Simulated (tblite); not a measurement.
# BGePH6 (SMILES [BH2][GeH2][PH2]): GFN1-xTB

Aim: the vertical ionisation energy of BGePH6 at GFN1-xTB, from 2 runs. 

The calculation is run with tblite 0.8.0.

15 further runs of the same task are left out: 15 set aside as unsound or not needed.

**1. The molecule**

The species is BGePH6 (9 atoms), meant as a singlet with charge 0. As SMILES, `[BH2][GeH2][PH2]`. Geometry: a GFN2-xTB relaxation, a rough one for these elements and not checked as a minimum. This is one conformer, not always the lowest.

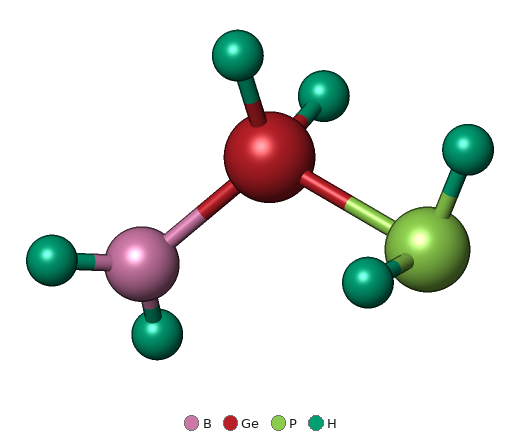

Viewed from a chosen angle; boron pink, germanium red, phosphorus green, hydrogen teal.

**2. Energy and forces at GFN1-xTB**

input.xyz

```xyz
9
start geometry
B     -1.038560     0.802760    -1.272090
Ge     0.547290     0.217550    -0.209560
P      0.139810    -1.632160     1.133900
H     -1.494600     0.089640    -2.074830
H     -1.551740     1.834300    -1.093410
H      1.229780     1.275480     0.636640
H      1.702680    -0.263200    -1.058240
H      1.212380    -1.366410     1.973390
H     -0.747030    -0.957960     1.964190
```

run.py

```python
import json
import numpy as np
from tblite.interface import Calculator
from tblite.interface import symbols_to_numbers

symbols = list(map(str, np.loadtxt("input.xyz", skiprows=2, usecols=0, dtype=str, ndmin=1)))
numbers = np.array(symbols_to_numbers(symbols))
positions = np.loadtxt("input.xyz", skiprows=2, usecols=(1, 2, 3), ndmin=2) / 0.529177210903

calc = Calculator("GFN1-xTB", numbers, positions, charge=0, uhf=0)
calc.set("verbosity", 0)
calc.set("accuracy", 0.1)
calc.add("spin-polarization", 1.0)
result = calc.singlepoint()

print(f"Energy: {result.get('energy') * 2625.4996:.8f} kJ/mol")
eps = np.atleast_2d(result.get("orbital-energies")) * 27.211386
occ = np.atleast_2d(result.get("orbital-occupations"))
filled = occ.sum(axis=0) if eps.shape[0] == 1 else occ[0]
homo = np.nonzero(filled > 0.5)[0].max()
print(f"HOMO {eps[0, homo]:.4f} eV")
if homo + 1 < eps.shape[1]:
    print(f"LUMO {eps[0, homo + 1]:.4f} eV, gap {eps[0, homo + 1] - eps[0, homo]:.4f} eV")
mu = result.get("dipole") * 2.541746
print(f"Dipole moment: {np.linalg.norm(mu):.4f} D, components " + " ".join(f"{c:.4f}" for c in mu))
q = result.get("charges")
g = result.get("gradient")
print("atom     charge      dE/dx        dE/dy        dE/dz   (Eh/bohr)")
for i, s in enumerate(symbols):
    print(f"{s:<2}{i + 1:<3} {q[i]:9.4f} {g[i, 0]:12.7f} {g[i, 1]:12.7f} {g[i, 2]:12.7f}")
print(f"gradient norm {np.linalg.norm(g):.6f} Eh/bohr")
out = {k: np.asarray(result.get(k)).tolist() for k in ("energy", "gradient", "charges", "dipole", "orbital-energies", "orbital-occupations")}
out.update(symbols=symbols, positions=(positions * 0.529177210903).tolist())
json.dump(out, open("results.json", "w"))
```

On the command line:

```console
$ python run.py
```

Standard output:

```text
Energy: -23378.38820154 kJ/mol
HOMO -11.5135 eV
LUMO -8.9937 eV, gap 2.5198 eV
Dipole moment: 1.2188 D, components -0.8047 0.2886 0.8687
atom     charge      dE/dx        dE/dy        dE/dz   (Eh/bohr)
B 1      0.1932   -0.0136922    0.0027703   -0.0074511
Ge2     -0.0928   -0.0157651    0.0066074   -0.0087308
P 3     -0.0099    0.0016905   -0.0059448    0.0071729
H 4     -0.0475    0.0072251    0.0063519    0.0097611
H 5     -0.0473    0.0091661   -0.0101220   -0.0010258
H 6     -0.0527    0.0048920    0.0031955    0.0052961
H 7     -0.0478    0.0063746   -0.0026243   -0.0015346
H 8      0.0552   -0.0019777   -0.0001078   -0.0016750
H 9      0.0495    0.0020866   -0.0001262   -0.0018128
gradient norm 0.034793 Eh/bohr
```

Wall time 0.33 s (1 thread of Intel Xeon at 2.50GHz (Skylake/Cascade Lake), shared host).

**3. The doublet cation at the same level**

geom.xyz

```xyz
9

B     -1.038560     0.802760    -1.272090
Ge     0.547290     0.217550    -0.209560
P      0.139810    -1.632160     1.133900
H     -1.494600     0.089640    -2.074830
H     -1.551740     1.834300    -1.093410
H      1.229780     1.275480     0.636640
H      1.702680    -0.263200    -1.058240
H      1.212380    -1.366410     1.973390
H     -0.747030    -0.957960     1.964190
```

run.py

```python
"""GFN1-xTB energy and gradient"""
import json
import numpy as np
from tblite.interface import Calculator
from tblite.interface import symbols_to_numbers

symbols = list(map(str, np.loadtxt("geom.xyz", skiprows=2, usecols=0, dtype=str, ndmin=1)))
numbers = np.array(symbols_to_numbers(symbols))
positions = np.loadtxt("geom.xyz", skiprows=2, usecols=(1, 2, 3), ndmin=2) / 0.52917721

calc = Calculator("GFN1-xTB", numbers, positions, charge=1, uhf=1)
calc.set("verbosity", 0)
calc.set("accuracy", 0.1)
calc.add("spin-polarization", 1.0)
sp = calc.singlepoint()

print(f"Total energy: {sp.get('energy') * 27.211386:.8f} eV")
eps = np.atleast_2d(sp.get("orbital-energies")) * 27.211386
occ = np.atleast_2d(sp.get("orbital-occupations"))
filled = occ.sum(axis=0) if eps.shape[0] == 1 else occ[0]
homo = np.nonzero(filled > 0.5)[0].max()
print(f"HOMO {eps[0, homo]:.4f} eV")
if homo + 1 < eps.shape[1]:
    print(f"LUMO {eps[0, homo + 1]:.4f} eV, gap {eps[0, homo + 1] - eps[0, homo]:.4f} eV")
mu = sp.get("dipole") * 2.541746
print(f"dipole: {np.linalg.norm(mu):.4f} D, components " + " ".join(f"{c:.4f}" for c in mu))
q = sp.get("charges")
g = sp.get("gradient")
print("atom     charge      dE/dx        dE/dy        dE/dz   (Eh/bohr)")
for i, s in enumerate(symbols):
    print(f"{s:<2}{i + 1:<3} {q[i]:9.4f} {g[i, 0]:12.7f} {g[i, 1]:12.7f} {g[i, 2]:12.7f}")
print(f"gradient norm {np.linalg.norm(g):.6f} Eh/bohr")
out = {k: np.asarray(sp.get(k)).tolist() for k in ("energy", "gradient", "charges", "dipole", "orbital-energies", "orbital-occupations")}
out.update(symbols=symbols, positions=(positions * 0.529177210903).tolist())
json.dump(out, open("results.json", "w"))
```

On the command line:

```console
$ python run.py
```

Standard output:

```text
Total energy: -228.09417523 eV
HOMO -17.2356 eV
LUMO -14.8142 eV, gap 2.4214 eV
dipole: 1.0605 D, components -0.7474 -0.1535 0.7366
atom     charge      dE/dx        dE/dy        dE/dz   (Eh/bohr)
B 1      0.3175    0.0124275    0.0049281    0.0013011
Ge2      0.2985   -0.0328391   -0.0035505   -0.0057483
P 3      0.0958    0.0085688   -0.0014233    0.0006584
H 4      0.0184    0.0022349    0.0084524    0.0094934
H 5      0.0331    0.0008547   -0.0119670   -0.0039567
H 6     -0.0186    0.0036595    0.0026209    0.0011998
H 7     -0.0107    0.0046833   -0.0020749    0.0016331
H 8      0.1388   -0.0027134   -0.0006891   -0.0009448
H 9      0.1273    0.0031238    0.0037033   -0.0036360
gradient norm 0.042456 Eh/bohr
```

It took 0.41 s on 1 thread of Intel Xeon at 2.50GHz (Skylake/Cascade Lake), shared host.

**4. Summary of results**

Level: GFN1-xTB.

```
                                             quantity        value
                         singlet BGePH6: total energy  -8.90436 Eh
                        singlet BGePH6: dipole moment       1.22 D
                          singlet BGePH6: HOMO energy    -11.51 eV
                          singlet BGePH6: LUMO energy     -8.99 eV
                        singlet BGePH6: HOMO–LUMO gap      2.52 eV
             singlet BGePH6: largest force on an atom   0.987 eV/Å
                         doublet cation: total energy  -8.38231 Eh
doublet cation: HOMO energy (as the program lists it)    -17.24 eV
doublet cation: LUMO energy (as the program lists it)    -14.81 eV
             doublet cation: largest force on an atom   1.724 eV/Å
   vertical ionisation energy (to the doublet cation)    14.206 eV
```

In words: Removing an electron at fixed nuclei costs 14.21 eV (1371 kJ/mol). The largest force (singlet BGePH6) is 0.99 eV/Å: the shape isn't a stationary point for this species at this level. xTB total energies overstate such differences by several eV unless an empirical shift is taken off; none is applied here. Mulliken charges (doublet cation) run from -0.02 on H6 to +0.32 on B1.
